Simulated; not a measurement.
# MgSbP: a trial structure relaxed

The task: take a trial cell of MgSbP to zero force and stress.

Computed with an electronic-structure code (DFT PBE, scalar-relativistic, plane waves, PAW, unless a step's input says otherwise).

2 further runs of the same task are left out: 1 that didn't finish, 1 set aside as unsound or not needed.

## 1. The starting structure

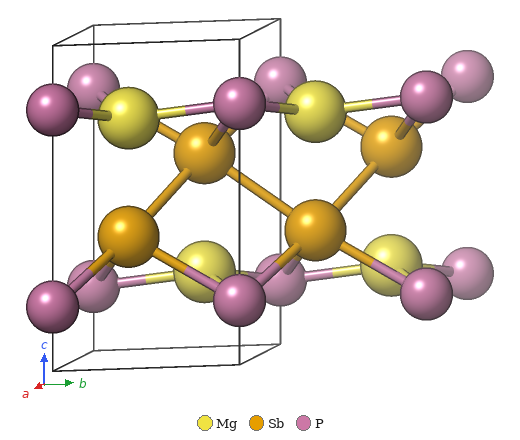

Start, viewed slightly off an axis; magnesium yellow, antimony amber, phosphorus pink. 1×2×1 cells are drawn. Atoms on the faces are drawn again on the opposite ones.

Structure file:

```xyz
6
Lattice="3.6704 0.0000 0.0000 -1.8352 3.1787 0.0000 0.0000 0.0000 6.1157" Properties=species:S:1:pos:R:3 pbc="T T T"
Mg    0.0000    2.1191    1.5289
Mg    1.8352    1.0596    4.5868
Sb    0.0000    2.1191    3.7587
Sb    1.8352    1.0596    2.3570
P     0.0000    0.0000    4.9082
P     0.0000    0.0000    1.2075
```

Recipe of the guess: 4-, 6-connected net, elements by coordination, guests in its cages (P-3m1, No. 164). Lengths come from tabulated atomic sizes and are only a guess.

## 2. Probe: one point on a coarse mesh

input.yaml

```yaml
crystal:
  lattice:
    - [3.67039142, 0.0, 0.0]
    - [-1.83519571, 3.17865222, 0.0]
    - [0.0, 0.0, 6.11568859]
  atoms:
    - { symbol: Mg, position: [0.33333333, 0.66666667, 0.25] }
    - { symbol: Mg, position: [0.66666667, 0.33333333, 0.75] }
    - { symbol: Sb, position: [0.33333333, 0.66666667, 0.61460589] }
    - { symbol: Sb, position: [0.66666667, 0.33333333, 0.38539411] }
    - { symbol: P, position: [0.0, 0.0, 0.8025568] }
    - { symbol: P, position: [0.0, 0.0, 0.1974432] }
basis:
  ecutwfc: 420
kpoints:
  mp_grid: { grid: [6, 6, 4] }
hamiltonian:
  xc: pbe
scf:
  occupations: { method: gaussian, width: 0.1 }
  lower_state_search: "off"
output:
  forces: true
  stress: true
  eigenvalues: true
```

Started as:

```sh
$ dft run input.yaml --threads 1 --pin off --max-ram 2560MiB --backend cpu --events-out ev --progress --plain --runs-dir out
```

The log of the run (excerpt; [...] marks lines left out):

```text
[...]
SCF converged after 8 iterations
Free energy (F): -18302.682724 eV
[...]
E sigma→0 (E₀):  -18302.676086 eV
Entropy (-TS):   -0.013275 eV (-2.212 meV/atom)
Fermi energy:    19.555612 eV
[...]
--- Forces (eV/Å), atoms counted from 1 ---
  atom   1  Mg    -0.00000000    -0.00000000   -10.00716157
  atom   2  Mg     0.00000000     0.00000000    10.00716157
  atom   3  Sb     0.00000000    -0.00000000     3.18188317
  atom   4  Sb    -0.00000000     0.00000000    -3.18188317
  atom   5  P      0.00000000     0.00000000     5.30627339
  atom   6  P     -0.00000000    -0.00000000    -5.30627339
[...]
--- Stress (GPa, compression-positive) ---
      194.858473       0.000000       0.000000
        0.000000     194.858473       0.000000
        0.000000       0.000000     151.434332
  P = ⅓ Tr σ = 180.3838 GPa (1803.838 kbar)
--- Band table (eV; the first three rows and the last of 24) ---
[...]
```

Wall time 3.8 s (1 thread of Arm Neoverse V2, shared host); peak memory 0.34 GiB.

Read-out: pressure 180.4 GPa, largest force 10.01 eV/Å, gap on this mesh none (metal). A guess like this is first relaxed loosely on the coarse mesh.

## 3. Rough relaxation on the coarse mesh

input.yaml: that of step 2 with these lines changed.

```diff
@@ -25 +25,6 @@
   eigenvalues: true
+relax:
+  adjacent_minimum: "off"
+  f_tol: 0.04
+  max_steps: 70
+  cell: { stress_tol: 0.4 }
```

Started as:

```sh
$ dft run input.yaml --threads 1 --pin off --max-ram 2560MiB --backend cpu --events-out ev --progress --plain --runs-dir out
```

The log of the run:

```text
Warning: RAYON_NUM_THREADS=1 ignored (pool sized by the plan → 1); use --threads N
Engine: dft, aarch64-unknown-linux-gnu
Pseudopotentials: kind: paw
Pseudopotential: Mg, paw, valence charge 10, recommended cutoff 420 eV (normal), Mg.paw
Pseudopotential: Sb, paw, valence charge 15, recommended cutoff 420 eV (normal), Sb.paw
Pseudopotential: P, paw, valence charge 5, recommended cutoff 420 eV (normal), P.paw
Functional definition: PBE
  parameter kappa = 0.804
  parameter beta = 0.06672455060314922
  exchange = pbe_x(kappa = kappa, mu = beta*pi^2/3)
  correlation = pbe_c(beta = beta)
Crystal: 6 atoms, lattice volume = 71.351 Å³
Basis set: ecut = 420 eV, 1377 PW (Γ), exchange–correlation on 50×50×90 points (8 copies of the dense FFT grid, shifted against one another)
Bands: 36, of which v1, the nominal top of the filled ones, is band 30 counted from 1 (29 counted from 0)
Symmetry: 12 space group operations
Space group: P-3m1 (ITA 164), of the structure as read, at distance tolerance 4.1e-5 Å
k-points: 24 of 144
Non-local potential: Mg, projectors of the file, l = 0: 3, l = 1: 2, l = 2: 1
Non-local potential: Sb, projectors of the file, l = 0: 2, l = 1: 2, l = 2: 2, l = 3: 2
Non-local potential: P, projectors of the file, l = 0: 2, l = 1: 2, l = 2: 2
PAW form: soft (Blöchl's): semilocal exchange-correlation on the pseudo side does not see the compensation charge
PAW one-centre angular grid: Mg, 110 points (default); XC on 64 Gauss nodes
PAW one-centre angular grid: Sb, 590 points (default); XC on 64 Gauss nodes
PAW one-centre angular grid: P, 110 points (default); XC on 64 Gauss nodes
Initial density: superposition of atomic densities (neutral atoms: chi_scale 0, normalization atom), corrected by the library's trained network
Initial wavefunctions: pseudopotential atomic-orbital guess
Functional: x = pbe(κ = 0.804, μ = 0.2195149727645171), c = pbe(β = 0.06672455060314922)
SCF iter   1: F=—  HF=-18302.809533 eV  |F-HF|=—  |Δ(HF+E_count)|=         —  Δρ=1.52e-2  dr2=6.69e-1  ethr=1.77e-3  ⟨swp⟩=8.5  Hψ=4485  notcnv=0
preconditioner: auto → Kerker (q_TF=auto, 2.651 Å⁻¹)  [metal: Δε(μ)=0.019 eV  Ē_g=10.450 eV  σ=0.100 eV  W_gap=0.11  n_scr=22 (ndim 8)  ℏωp=21.5 eV  f_vac=0.000  D(μ)=3.57/eV (n_scr^D=34)]
SCF iter   2: F=—  HF=-18302.728203 eV  |F-HF|=—  |Δ(HF+E_count)|=   8.13e-2  Δρ=8.51e-3  dr2=2.43e-1  ethr=1.11e-3  ⟨swp⟩=2.0  Hψ=1144  notcnv=0  defer=24
SCF iter   3: F=—  HF=-18302.683588 eV  |F-HF|=—  |Δ(HF+E_count)|=   4.46e-2  Δρ=1.55e-3  dr2=6.27e-3  ethr=4.04e-4  ⟨swp⟩=2.1  Hψ=1116  notcnv=0  defer=27
SCF iter   4: F=—  HF=-18302.682806 eV  |F-HF|=—  |Δ(HF+E_count)|=   7.83e-4  Δρ=5.85e-4  dr2=4.32e-4  ethr=1.04e-5  ⟨swp⟩=2.5  Hψ=1318  notcnv=0  defer=27
SCF iter   5: F=—  HF=-18302.682699 eV  |F-HF|=—  |Δ(HF+E_count)|=   1.07e-4  Δρ=1.80e-4  dr2=3.97e-5  ethr=7.20e-7  ⟨swp⟩=2.2  Hψ=1369  notcnv=0  defer=27
SCF iter   6: F=—  HF=-18302.682723 eV  |F-HF|=—  |Δ(HF+E_count)|=   2.47e-5  Δρ=4.89e-5  dr2=2.69e-6  ethr=6.62e-8  ⟨swp⟩=2.6  Hψ=1316  notcnv=0  defer=29
SCF iter   7: F=—  HF=-18302.682724 eV  |F-HF|=—  |Δ(HF+E_count)|=   4.03e-7  Δρ=1.45e-5  dr2=1.33e-7  ethr=4.49e-9  ⟨swp⟩=2.6  Hψ=1524  notcnv=0  defer=29
SCF iter   8: F=-18302.682724 eV  HF=-18302.682724 eV  |F-HF|=8.54e-9  |Δ(HF+E_count)|=   4.34e-8  Δρ=4.72e-6  dr2=1.40e-8  ethr=1.67e-10  ⟨swp⟩=10.9  Hψ=3925  notcnv=0
SCF 1 converged in 8 iterations: F = -18302.682724 eV  dr2 = 1.40e-8
relax step   1: F+E_penalty+E_count = -18302.68272372 eV  Δ(F+E_penalty+E_count) = +0.000e0 eV  max|allowed force component| = 1.001e1 eV/Å  Δτ_max = 0.0000 Å  P = +180.384 GPa  Ω = 71.351 Å³  (8 SCF iters, dr2 threshold 1.00e-7 eV, accepted)
[... from here on, the SCF cycles and remarks between the steps are left out ...]
relax step   2: F+E_penalty+E_count = -18313.43443679 eV  Δ(F+E_penalty+E_count) = -1.075e1 eV  max|allowed force component| = 5.949e0 eV/Å  Δτ_max = 0.0807 Å  P = +106.521 GPa  Ω = 81.467 Å³  energy of the carried Pulay correction = -6.448e-3 eV  (7 SCF iters, dr2 threshold 6.00e-7 eV, accepted)
relax step   3: F+E_penalty+E_count = -18320.39299054 eV  Δ(F+E_penalty+E_count) = -6.959e0 eV  max|allowed force component| = 3.695e0 eV/Å  Δτ_max = 0.0868 Å  P = +61.605 GPa  Ω = 92.322 Å³  energy of the carried Pulay correction = -1.249e-2 eV  (7 SCF iters, dr2 threshold 6.00e-7 eV, accepted)
relax step   4: F+E_penalty+E_count = -18324.87919998 eV  Δ(F+E_penalty+E_count) = -4.486e0 eV  max|allowed force component| = 1.956e0 eV/Å  Δτ_max = 0.0975 Å  P = +31.832 GPa  Ω = 104.271 Å³  energy of the carried Pulay correction = -1.829e-2 eV  (7 SCF iters, dr2 threshold 6.00e-7 eV, accepted)
relax step   5: F+E_penalty+E_count = -18326.87642042 eV  Δ(F+E_penalty+E_count) = -1.997e0 eV  max|allowed force component| = 9.441e-1 eV/Å  Δτ_max = 0.0780 Å  P = +14.118 GPa  Ω = 116.101 Å³  energy of the carried Pulay correction = -2.333e-2 eV  (7 SCF iters, dr2 threshold 6.00e-7 eV, accepted)
relax step   6: F+E_penalty+E_count = -18327.44745414 eV  Δ(F+E_penalty+E_count) = -5.710e-1 eV  max|allowed force component| = 7.865e-1 eV/Å  Δτ_max = 0.0240 Å  P = +3.147 GPa  Ω = 125.540 Å³  energy of the carried Pulay correction = -2.693e-2 eV  (7 SCF iters, dr2 threshold 6.00e-7 eV, accepted)
relax step   7: F+E_penalty+E_count = -18327.63376558 eV  Δ(F+E_penalty+E_count) = -1.863e-1 eV  max|allowed force component| = 3.882e-1 eV/Å  Δτ_max = 0.0463 Å  P = +0.498 GPa  Ω = 128.381 Å³  energy of the carried Pulay correction = -2.795e-2 eV  (6 SCF iters, dr2 threshold 6.00e-7 eV, accepted)
relax step   8: F+E_penalty+E_count = -18327.66354222 eV  Δ(F+E_penalty+E_count) = -2.978e-2 eV  max|allowed force component| = 2.275e-1 eV/Å  Δτ_max = 0.0271 Å  P = -0.406 GPa  Ω = 129.139 Å³  energy of the carried Pulay correction = -2.822e-2 eV  (6 SCF iters, dr2 threshold 6.00e-7 eV, accepted)
relax step   9: F+E_penalty+E_count = -18327.67888718 eV  Δ(F+E_penalty+E_count) = -1.534e-2 eV  max|allowed force component| = 2.410e-1 eV/Å  Δτ_max = 0.0319 Å  P = -0.051 GPa  Ω = 128.817 Å³  energy of the carried Pulay correction = -2.810e-2 eV  (5 SCF iters, dr2 threshold 6.00e-7 eV, accepted)
relax step  10: F+E_penalty+E_count = -18327.68939185 eV  Δ(F+E_penalty+E_count) = -1.050e-2 eV  max|allowed force component| = 4.003e-2 eV/Å  Δτ_max = 0.0317 Å  P = -0.113 GPa  Ω = 128.614 Å³  energy of the carried Pulay correction = -2.803e-2 eV  (5 SCF iters, dr2 threshold 6.00e-7 eV, accepted)
relax step  11: F+E_penalty+E_count = -18327.69028428 eV  Δ(F+E_penalty+E_count) = -8.924e-4 eV  max|allowed force component| = 1.536e-2 eV/Å  Δτ_max = 0.0096 Å  P = +0.040 GPa  Ω = 128.445 Å³  energy of the carried Pulay correction = -2.797e-2 eV  (5 SCF iters, dr2 threshold 1.00e-7 eV, accepted)
relax step  12: F+E_penalty+E_count = -18328.41209397 eV  Δ(F+E_penalty+E_count) = -7.218e-1 eV  max|allowed force component| = 2.690e-2 eV/Å  Δτ_max = 0.0000 Å  P = +7.633 GPa  Ω = 128.445 Å³  stress off target by 1.09e1 GPa  SCF on the basis re-selected at this cell (its energy is not comparable with the rows above)  (7 SCF iters)
relax step  13: F+E_penalty+E_count = -18328.77829035 eV  Δ(F+E_penalty+E_count) = -3.662e-1 eV  max|allowed force component| = 1.472e-1 eV/Å  Δτ_max = 0.0218 Å  P = +1.765 GPa  Ω = 139.914 Å³  energy of the carried Pulay correction = -2.546e-3 eV  (6 SCF iters, dr2 threshold 6.00e-7 eV, accepted)
relax step  14: F+E_penalty+E_count = -18328.94229865 eV  Δ(F+E_penalty+E_count) = -1.640e-1 eV  max|allowed force component| = 5.286e-2 eV/Å  Δτ_max = 0.0365 Å  P = +1.105 GPa  Ω = 143.302 Å³  energy of the carried Pulay correction = -3.661e-3 eV  (7 SCF iters, dr2 threshold 6.00e-7 eV, accepted)
relax step  15: F+E_penalty+E_count = -18329.04731652 eV  Δ(F+E_penalty+E_count) = -1.050e-1 eV  max|allowed force component| = 7.034e-2 eV/Å  Δτ_max = 0.0264 Å  P = +0.557 GPa  Ω = 145.845 Å³  energy of the carried Pulay correction = -4.492e-3 eV  (7 SCF iters, dr2 threshold 6.00e-7 eV, accepted)
relax step  16: F+E_penalty+E_count = -18329.09530284 eV  Δ(F+E_penalty+E_count) = -4.799e-2 eV  max|allowed force component| = 1.314e-1 eV/Å  Δτ_max = 0.0248 Å  P = +0.422 GPa  Ω = 148.005 Å³  energy of the carried Pulay correction = -5.176e-3 eV  (7 SCF iters, dr2 threshold 6.00e-7 eV, accepted)
relax step  17: F+E_penalty+E_count = -18329.09846551 eV  Δ(F+E_penalty+E_count) = -3.163e-3 eV  max|allowed force component| = 2.086e-1 eV/Å  Δτ_max = 0.0394 Å  P = -0.037 GPa  Ω = 149.525 Å³  energy of the carried Pulay correction = -5.649e-3 eV  (6 SCF iters, dr2 threshold 6.00e-7 eV, accepted)
relax step  18: F+E_penalty+E_count = -18329.10367864 eV  Δ(F+E_penalty+E_count) = -5.213e-3 eV  max|allowed force component| = 1.347e-2 eV/Å  Δτ_max = 0.0187 Å  P = -0.036 GPa  Ω = 149.674 Å³  energy of the carried Pulay correction = -5.698e-3 eV  (6 SCF iters, dr2 threshold 6.00e-7 eV, accepted)
relax step  19: F+E_penalty+E_count = -18329.13203584 eV  Δ(F+E_penalty+E_count) = -2.836e-2 eV  max|allowed force component| = 1.834e-2 eV/Å  Δτ_max = 0.0000 Å  P = +0.247 GPa  Ω = 149.674 Å³  stress off target by 7.00e-1 GPa  SCF on the basis re-selected at this cell (its energy is not comparable with the rows above)  (5 SCF iters)
relax step  20: F+E_penalty+E_count = -18329.13972154 eV  Δ(F+E_penalty+E_count) = -7.686e-3 eV  max|allowed force component| = 1.696e-2 eV/Å  Δτ_max = 0.0151 Å  P = +0.142 GPa  Ω = 151.124 Å³  energy of the carried Pulay correction = -1.795e-4 eV  (6 SCF iters, dr2 threshold 6.00e-7 eV, accepted)
relax step  21: F+E_penalty+E_count = -18329.14132914 eV  Δ(F+E_penalty+E_count) = -1.608e-3 eV  max|allowed force component| = 5.983e-3 eV/Å  Δτ_max = 0.0124 Å  P = -0.013 GPa  Ω = 152.499 Å³  energy of the carried Pulay correction = -3.662e-4 eV  (9 SCF iters, accepted)
relax step  22: F+E_penalty+E_count = -18329.14169697 eV  Δ(F+E_penalty+E_count) = -3.678e-4 eV  max|allowed force component| = 5.998e-3 eV/Å  Δτ_max = 0.0000 Å  P = -0.016 GPa  Ω = 152.499 Å³  stress off target by 3.84e-2 GPa  SCF on the basis re-selected at this cell (its energy is not comparable with the rows above)  (3 SCF iters)
basis re-selected at this cell: Δ(F+E_penalty+E_count) = -3.678e-4 eV, ΔP = -0.003 GPa vs the last step (what re-selecting the basis moved, of the pressure what is left beyond the Pulay correction that the steps carried, after the strain that the cell walked since its last selection, with what the two solves' SCF thresholds leave and, on support functions, any second-order correction that the steps lacked; it is no measure of the basis error at this ecutwfc). This SCF's stress stands 3.84e-2 GPa from its target on what of the cell is left free (relax.cell.stress_tol is 4.00e-1 GPa) and its largest allowed force component is 6.00e-3 eV/Å (relax.f_tol is 4.00e-2 eV/Å): within both
SCF converged after 3 iterations
Free energy (F): -18329.141697 eV
Harris-Foulkes:  -18329.141697 eV  (|F-HF|=4.23e-9)
Internal energy: -18329.137334 eV  (E = F + TS)
E sigma→0 (E₀):  -18329.139516 eV
Entropy (-TS):   -0.004363 eV (-0.727 meV/atom)
Fermi energy:    7.081980 eV
--- Per-component energies (eV) ---
  E_band       = -1092.336608
  E_kinetic    = 703.014239
  E_local      = -7180.209553  (includes V_loc(G=0)·N_el)
  E_nonlocal   = 982.655139
  E_hartree    = 2924.072695
  E_xc         = -456.706061
  E_vxc        = -387.179254  (∫ρ·V_xc dr)
  E_paw        = -10873.452606  (= ΣΔE_a)
  E_vpaw       = -1058.763344  (= ΣTr[D̂ρ^β])
  E_aug_tail   = -0.000002  (compensation charges beyond the density's cutoff)
  E_ewald      = -4428.511187
  E_smearing   = -0.004363  (= −TS)
  E_closure    = 0.000000  (closes the sum)
  Σ components = -18329.141697   (vs F -18329.141697, Δ=0.00e0)
--- Forces (eV/Å), atoms counted from 1 ---
  atom   1  Mg    -0.00000000    -0.00000000     0.00360729
  atom   2  Mg    -0.00000000     0.00000000    -0.00360729
  atom   3  Sb    -0.00000000    -0.00000000    -0.00599757
  atom   4  Sb     0.00000000     0.00000000     0.00599757
  atom   5  P      0.00000000     0.00000000     0.00241231
  atom   6  P      0.00000000     0.00000000    -0.00241231
  max |Σ_I F_I| component: 3.01e-17 eV/Å
--- Stress (GPa, compression-positive) ---
       -0.038397      -0.000000      -0.000000
        0.000000      -0.038397       0.000000
       -0.000000       0.000000       0.027770
  P = ⅓ Tr σ = -0.0163 GPa (-0.163 kbar)
--- Band table (eV; the first three rows and the last of 24) ---
  k-point 0: bands = ["-68.6700", "-68.6699", "-35.5042", "-35.5033", "-35.3860", "-35.3860", "-35.3858", "-35.3858", "-22.3261", "-22.3261", "-22.2717", "-22.2717", "-22.2528", "-22.1971", "-22.1971", "-22.1872", "-22.1405", "-22.1405", "-4.9081", "-4.2142", "-2.1234", "0.3174", "3.0803", "5.1233", "5.1233", "5.6612", "5.6612", "6.5516", "6.9546", "7.0475", "7.0475", "8.3344", "8.3344", "8.3647", "10.4094", "11.2569"]
[... 3 lines left out ...]
--- Relaxed structure (19 steps of the walk, 19 accepted, 3 SCFs on fresh bases) ---
  F+E_penalty+E_count = -18329.14169697 eV   max|allowed force component| = 5.998e-3 eV/Å   (the final SCF, on the basis selected at the relaxed cell)
  cell:  # Å, volume = 152.4992 Å³
    - [4.338499901138868, -1.3634606280418189e-33, 3.3490262342074257e-16]
    - [-2.169249950569434, 3.7572511287025354, -1.6745131171037129e-16]
    - [5.58022269486919e-16, -1.535850865621137e-32, 9.355303521901762]
  atoms:
    - { symbol: Mg, position: [0.3333333333333333, 0.6666666666666666, 0.16469418631801375] }
    - { symbol: Mg, position: [0.6666666666666666, 0.3333333333333333, 0.8353058136819863] }
    - { symbol: Sb, position: [0.3333333333333333, 0.6666666666666666, 0.5863915045891962] }
    - { symbol: Sb, position: [0.6666666666666667, 0.3333333333333333, 0.413608495410804] }
    - { symbol: P, position: [1.5940840816149197e-17, -4.6637095725052704e-33, 0.8771842574246106] }
    - { symbol: P, position: [-1.594084081614919e-17, 4.919531966955216e-33, 0.12281574257538956] }
```

It took 2 min on 1 thread of Arm Neoverse V2, shared host; peak memory 0.45 GiB.

Relaxation path:

| step | energy from step 1 (eV/cell) | largest force component (eV/Å) | pressure (GPa) | volume (Å³) |
| --- | --- | --- | --- | --- |
| 1 | 0.0000 | 10.0072 | 180.38 | 71.35 |
| 2 | -10.7517 | 5.9486 | 106.52 | 81.47 |
| 3 | -17.7103 | 3.6950 | 61.61 | 92.32 |
| 4 | -22.1965 | 1.9563 | 31.83 | 104.27 |
| 5 | -24.1937 | 0.9441 | 14.12 | 116.10 |
| 6 | -24.7647 | 0.7865 | 3.15 | 125.54 |
| 7 | -24.9510 | 0.3882 | 0.50 | 128.38 |
| 8 | -24.9808 | 0.2275 | -0.41 | 129.14 |
| 9 | -24.9962 | 0.2410 | -0.05 | 128.82 |
| 10 | -25.0067 | 0.0400 | -0.11 | 128.61 |
| 11 | -25.0076 | 0.0154 | 0.04 | 128.44 |
| 12 | -25.7294 | 0.0269 | 7.63 | 128.44 |
| 13 | -26.0956 | 0.1472 | 1.77 | 139.91 |
| 14 | -26.2596 | 0.0529 | 1.11 | 143.30 |
| 15 | -26.3646 | 0.0703 | 0.56 | 145.85 |
| 16 | -26.4126 | 0.1314 | 0.42 | 148.00 |
| 17 | -26.4157 | 0.2086 | -0.04 | 149.52 |
| 18 | -26.4210 | 0.0135 | -0.04 | 149.67 |
| 19 | -26.4493 | 0.0183 | 0.25 | 149.67 |
| 20 | -26.4570 | 0.0170 | 0.14 | 151.12 |
| 21 | -26.4586 | 0.0060 | -0.01 | 152.50 |
| 22 | -26.4590 | 0.0060 | -0.02 | 152.50 |

Step 1 is the start. Steps 12, 19, 22 each repeat the geometry before them on a plane-wave basis chosen anew, so the energy can jump there without any move.

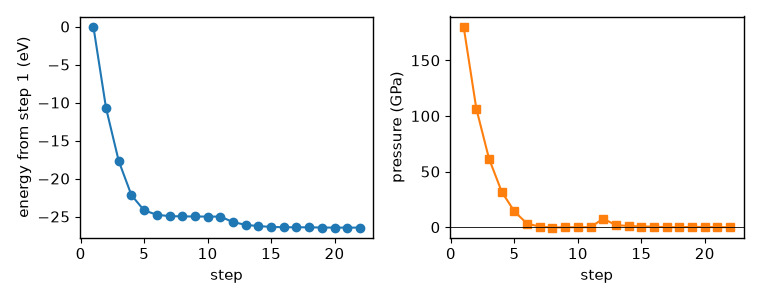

Energy and pressure along the relaxation.

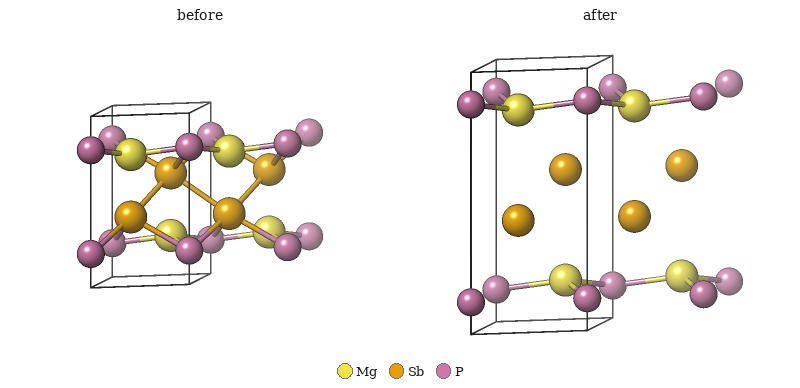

The structure before (left) and after (right) the relaxation, drawn at the same scale.

|  | before | after | change |
| --- | --- | --- | --- |
| a (Å) | 3.670 | 4.338 | +18.2 % |
| b (Å) | 3.670 | 4.338 | +18.2 % |
| c (Å) | 6.116 | 9.355 | +53.0 % |
| volume (Å³/atom) | 11.89 | 25.42 | +113.7 % |
| shortest distance (Å) | 2.143 | 2.298 | +7.2 % |
| space group (0.01 Å) | P-3m1 | P-3m1 | same |

The run keeps the 12 symmetry operations of the start, so it could not have lowered the symmetry.

[end of part 1 of 2]
